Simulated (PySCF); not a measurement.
# Geometry relaxation of C₂H₈Ge₂

C₂H₈Ge₂, SMILES C=[CH][GeH2][GeH3], computed with PBE0-D3(BJ)/def2-SVP geometry optimisation, gas phase (PySCF 2.14.0).

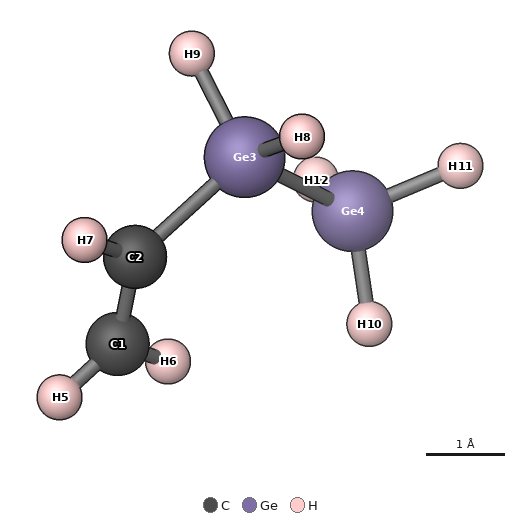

Figure 1. The input geometry (ball-and-stick view, seen at a tilt; atoms are numbered from 1 in the order of the input). Sticks mark near contacts. Bond lengths as drawn: C–C 1.34 Å, C–Ge 1.97 Å, C–H 1.05 to 1.10 Å, Ge–Ge 2.33 Å and Ge–H 1.48 to 1.54 Å.

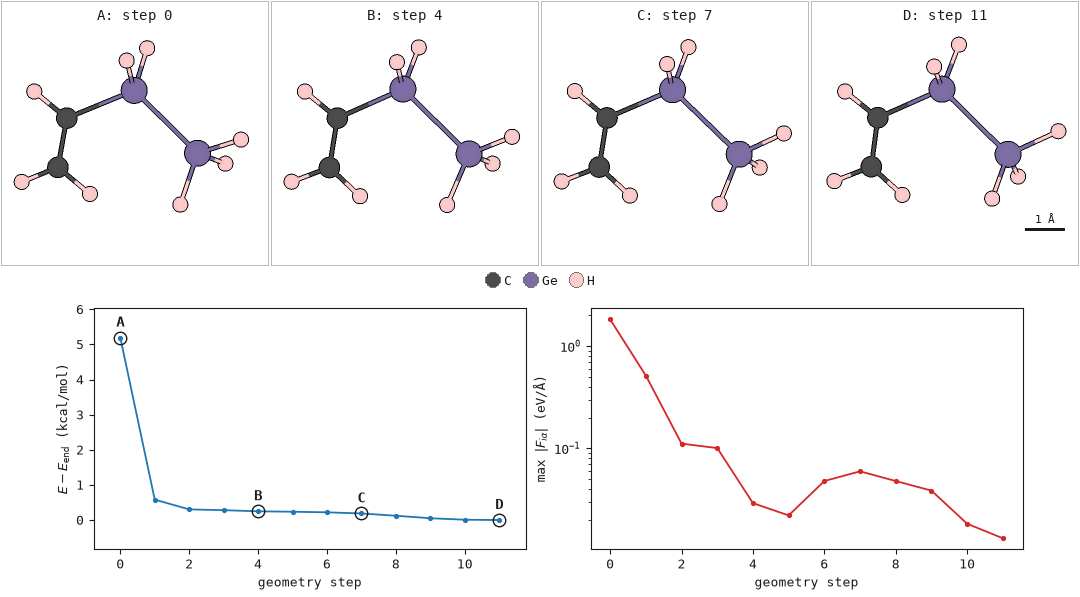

Figure 2. Frames of the relaxation (ball-and-stick view, seen at a tilt) above the curves, on which the letters mark them (steps are counted from 0).

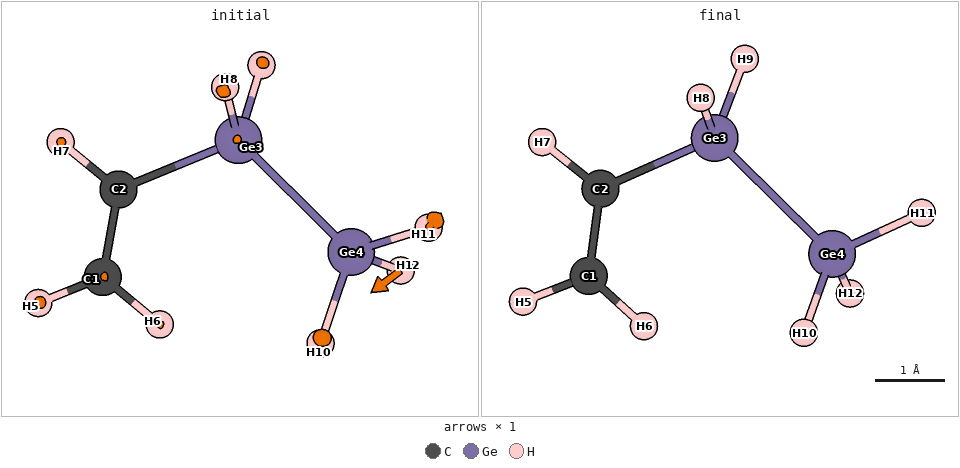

Figure 3. Before (left) and after (right) the relaxation, at one scale (ball-and-stick view, seen at a tilt). The orange arrows give the displacements, at true length. The atom that moves furthest after the best rigid fit is H12 (0.57 Å). Largest moves by element: H 0.57 Å, C 0.12 Å, Ge 0.11 Å. Among the contacts that change: Ge3–Ge4 2.334 → 2.421 Å, Ge4–H10 1.484 → 1.540 Å, C1–H5 1.050 → 1.096 Å, C2–Ge3 1.967 → 1.944 Å. Among the angles that change: H11–Ge4–H12 102.8° → 108.4°, Ge3–Ge4–H10 116.1° → 110.7°, C2–C1–H6 118.1° → 122.4°. After 11 geometry steps the energy has fallen by 5.19 kcal/mol. Largest force component: 1.8 eV/Å at the start, 0.013 eV/Å at the end. (Atoms are counted from 1 in the order of the input.)

The input and output of the run follow.

Input
```
{"job": {"xc": "PBE0", "basis": "def2-SVP", "d3": "d3bj", "grid": 1, "shake": 0.01, "kind": "geom"}, "charge": 0, "multiplicity": 1}
C      1.747560    -1.133400     0.193520
C      1.577300     0.149200     0.556590
Ge    -0.134660     1.113580     0.468460
Ge    -1.843790    -0.141900    -0.507110
H      2.668360    -1.636810     0.230990
H      0.887130    -1.676390    -0.190510
H      2.450950     0.696280     0.932820
H      0.136510     2.423910    -0.257520
H     -0.465450     1.572790     1.895530
H     -1.429620    -1.097540    -1.563630
H     -2.929190     0.697300    -1.160360
H     -2.625420    -0.995300     0.480460
```

The first line tells a small driver script what to run in PySCF; the rest is the geometry in Å.

Launched with:
```bash
OMP_NUM_THREADS=1 python <driver script> task.json out
```

Output
```
step   0  E = -4233.79300219  max force = 0.035475
step   1  E = -4233.80035138  max force = 0.009993
step   2  E = -4233.80079456  max force = 0.002162
step   3  E = -4233.80082940  max force = 0.001956
step   4  E = -4233.80088151  max force = 0.000566
step   5  E = -4233.80090047  max force = 0.000430
step   6  E = -4233.80092747  max force = 0.000931
step   7  E = -4233.80097931  max force = 0.001158
step   8  E = -4233.80108260  max force = 0.000931
step   9  E = -4233.80119557  max force = 0.000751
step  10  E = -4233.80126295  max force = 0.000357
step  11  E = -4233.80127744  max force = 0.000257
optimisation converged
```

Trajectory as extended XYZ (Å, eV, eV/Å), 9 of the 12 frames kept, from step=0 to step=11
```
12
Properties=species:S:1:pos:R:3:forces:R:3 step=0 energy=-115207.37571
C     1.7476   -1.1334    0.1935   -1.8242   1.5867  -0.0060
C     1.5773    0.1492    0.5566   -0.0072  -0.4555  -0.1045
Ge   -0.1347    1.1136    0.4685    1.3353   0.2608   0.6343
Ge   -1.8438   -0.1419   -0.5071   -1.1155  -0.1389   0.1191
H     2.6684   -1.6368    0.2310    1.5687  -0.8116   0.1304
H     0.8871   -1.6764   -0.1905   -0.0968  -0.4104  -0.1313
H     2.4510    0.6963    0.9328   -0.0516   0.1254   0.0270
H     0.1365    2.4239   -0.2575   -0.0287   0.2694  -0.3635
H    -0.4654    1.5728    1.8955   -0.2022  -0.0878   0.1649
H    -1.4296   -1.0975   -1.5636    0.5921  -0.6275  -0.7781
H    -2.9292    0.6973   -1.1604   -0.1468   0.4610  -0.1414
H    -2.6254   -0.9953    0.4805   -0.0231  -0.1716   0.4493
12
Properties=species:S:1:pos:R:3:forces:R:3 step=1 energy=-115207.57569
C     1.8024   -1.0558    0.2264    0.5139  -0.3775   0.0536
C     1.7291    0.1957    0.6757   -0.0490   0.2953   0.0223
Ge    0.1268    1.3019    0.6361   -0.0802  -0.0444  -0.0750
Ge   -1.7289    0.0575   -0.3555    0.0137  -0.0810  -0.1091
H     2.7582   -1.6159    0.2601   -0.3773   0.1584  -0.0242
H     0.9455   -1.5967   -0.1855   -0.0596   0.0121  -0.0449
H     2.6376    0.6679    1.0737   -0.0139  -0.0375   0.0000
H     0.4227    2.5945   -0.1704   -0.0423  -0.1274   0.0497
H    -0.2389    1.7434    2.0738    0.0001  -0.0252  -0.0667
H    -1.2337   -0.9063   -1.4794   -0.0813   0.2213   0.2270
H    -2.7742    1.0156   -0.9759    0.0998  -0.0636   0.0586
H    -2.4423   -0.7987    0.7204    0.0763   0.0696  -0.0913
12
Properties=species:S:1:pos:R:3:forces:R:3 step=3 energy=-115207.58870
C     1.8115   -1.0678    0.2366    0.0162   0.0712   0.0318
C     1.7366    0.1934    0.6696   -0.0773  -0.0082  -0.0250
Ge    0.1258    1.2817    0.6207    0.0082  -0.0198   0.0103
Ge   -1.7322    0.0716   -0.3555    0.0001   0.0271   0.0356
H     2.7512   -1.6243    0.2928    0.0450  -0.1006  -0.0245
H     0.9552   -1.6016   -0.1930    0.0226   0.0326   0.0206
H     2.6391    0.6638    1.0811   -0.0029  -0.0173   0.0057
H     0.4048    2.5652   -0.1865    0.0060   0.0312  -0.0254
H    -0.2403    1.7201    2.0538   -0.0046   0.0151   0.0206
H    -1.2521   -0.8526   -1.4852    0.0215  -0.0399  -0.0673
H    -2.7650    1.0482   -0.9422   -0.0212   0.0323   0.0004
H    -2.4302   -0.7947    0.7073   -0.0136  -0.0237   0.0172
12
Properties=species:S:1:pos:R:3:forces:R:3 step=4 energy=-115207.59012
C     1.8179   -1.0710    0.2406   -0.0291   0.0155   0.0006
C     1.7365    0.1909    0.6695    0.0021   0.0056   0.0093
Ge    0.1264    1.2808    0.6194    0.0061  -0.0089   0.0059
Ge   -1.7352    0.0751   -0.3576   -0.0064   0.0013   0.0067
H     2.7545   -1.6359    0.2940    0.0196  -0.0250  -0.0006
H     0.9598   -1.6025   -0.1865    0.0024   0.0038  -0.0026
H     2.6374    0.6620    1.0835    0.0000   0.0024   0.0038
H     0.4057    2.5663   -0.1888    0.0045  -0.0027  -0.0054
H    -0.2384    1.7198    2.0540    0.0005   0.0083  -0.0006
H    -1.2591   -0.8448   -1.4972    0.0026  -0.0028  -0.0214
H    -2.7686    1.0594   -0.9349   -0.0033   0.0099   0.0092
H    -2.4325   -0.7970    0.7035    0.0009  -0.0074  -0.0049
12
Properties=species:S:1:pos:R:3:forces:R:3 step=6 energy=-115207.59137
C     1.8119   -1.0908    0.2565   -0.0085  -0.0122  -0.0207
C     1.7417    0.1745    0.6775    0.0334  -0.0306   0.0279
Ge    0.1393    1.2737    0.6145    0.0006   0.0280   0.0053
Ge   -1.7371    0.0959   -0.3695    0.0073  -0.0172  -0.0265
H     2.7365   -1.6781    0.3204   -0.0261   0.0479   0.0065
H     0.9488   -1.6057   -0.1795   -0.0115  -0.0253  -0.0077
H     2.6419    0.6369    1.1029   -0.0001   0.0060  -0.0005
H     0.4245    2.5571   -0.1980    0.0090  -0.0227   0.0094
H    -0.2225    1.7206    2.0485   -0.0045   0.0033  -0.0158
H    -1.2863   -0.7779   -1.5598   -0.0148   0.0363   0.0309
H    -2.7741    1.1139   -0.8814    0.0027  -0.0150   0.0068
H    -2.4203   -0.8171    0.6674    0.0127   0.0016  -0.0157
12
Properties=species:S:1:pos:R:3:forces:R:3 step=7 energy=-115207.59278
C     1.7942   -1.1189    0.2737    0.0144  -0.0206  -0.0261
C     1.7429    0.1486    0.6909    0.0189  -0.0440   0.0356
Ge    0.1567    1.2689    0.6113   -0.0079   0.0404   0.0047
Ge   -1.7341    0.1263   -0.3860    0.0131  -0.0077  -0.0249
H     2.7069   -1.7243    0.3487   -0.0413   0.0596   0.0067
H     0.9261   -1.6183   -0.1709   -0.0100  -0.0250  -0.0077
H     2.6446    0.5959    1.1289    0.0045   0.0052  -0.0097
H     0.4586    2.5465   -0.2049    0.0177  -0.0242   0.0126
H    -0.2057    1.7268    2.0418   -0.0109   0.0013  -0.0164
H    -1.3110   -0.6800   -1.6329   -0.0114   0.0380   0.0389
H    -2.7796    1.1738   -0.8151   -0.0029  -0.0252  -0.0025
H    -2.3951   -0.8423    0.6139    0.0158   0.0024  -0.0112
12
Properties=species:S:1:pos:R:3:forces:R:3 step=8 energy=-115207.59559
C     1.7516   -1.1689    0.2990    0.0395  -0.0225  -0.0222
C     1.7359    0.0986    0.7189   -0.0100  -0.0367   0.0263
Ge    0.1871    1.2673    0.6110   -0.0154   0.0368  -0.0075
Ge   -1.7209    0.1826   -0.4152    0.0102   0.0111  -0.0040
H     2.6429   -1.8028    0.3918   -0.0418   0.0479  -0.0016
H     0.8773   -1.6400   -0.1647   -0.0075  -0.0121   0.0021
H     2.6429    0.5149    1.1758    0.0073  -0.0014  -0.0095
H     0.5330    2.5305   -0.2094    0.0269  -0.0160   0.0114
H    -0.1823    1.7459    2.0326   -0.0139  -0.0036  -0.0113
H    -1.3364   -0.4975   -1.7453    0.0024   0.0242   0.0273
H    -2.7885    1.2553   -0.7055   -0.0129  -0.0284  -0.0117
H    -2.3382   -0.8830    0.5105    0.0151   0.0008   0.0005
12
Properties=species:S:1:pos:R:3:forces:R:3 step=10 energy=-115207.60050
C     1.6472   -1.2470    0.3241    0.0158  -0.0108   0.0060
C     1.7010    0.0096    0.7724   -0.0183   0.0102  -0.0107
Ge    0.2409    1.2844    0.6223   -0.0130   0.0000  -0.0099
Ge   -1.6780    0.2818   -0.4599   -0.0110   0.0177   0.0115
H     2.4950   -1.9331    0.4306   -0.0004  -0.0083  -0.0058
H     0.7588   -1.6582   -0.1700    0.0039   0.0119   0.0055
H     2.6223    0.3562    1.2578    0.0020  -0.0034   0.0004
H     0.7005    2.5131   -0.1918    0.0150   0.0032   0.0032
H    -0.1509    1.7932    2.0259    0.0003  -0.0037   0.0078
H    -1.3267   -0.1668   -1.8904    0.0075  -0.0037  -0.0135
H    -2.8170    1.3153   -0.5392   -0.0095  -0.0083  -0.0075
H    -2.1887   -0.9456    0.3177    0.0077  -0.0046   0.0130
12
Properties=species:S:1:pos:R:3:forces:R:3 step=11 energy=-115207.60089
C     1.6539   -1.2341    0.3164    0.0018   0.0006   0.0070
C     1.6999    0.0222    0.7668   -0.0059   0.0070  -0.0088
Ge    0.2327    1.2900    0.6236   -0.0132  -0.0088  -0.0059
Ge   -1.6800    0.2684   -0.4532   -0.0001   0.0098   0.0041
H     2.5072   -1.9140    0.4168    0.0040  -0.0100  -0.0022
H     0.7660   -1.6506   -0.1736    0.0016   0.0064   0.0004
H     2.6217    0.3743    1.2475   -0.0007  -0.0009   0.0016
H     0.6903    2.5221   -0.1864    0.0047   0.0041   0.0003
H    -0.1598    1.7918    2.0297    0.0024  -0.0015   0.0052
H    -1.3120   -0.2174   -1.8678    0.0042  -0.0030  -0.0093
H    -2.8249    1.2911   -0.5732   -0.0036  -0.0002   0.0000
H    -2.1907   -0.9406    0.3530    0.0049  -0.0036   0.0077
```

Key numbers

| quantity | value |
| --- | --- |
| outcome | converged |
| total energy | −4233.801277 hartree |
| dipole moment | 0.69 D |
| point group | Cs |
| hardware | 1 CPU thread, shared host |
| wall time | 1.7 min |
| peak memory | 0.53 GiB |

Hardware: one thread of Arm Neoverse V2. The machine was shared with other jobs.
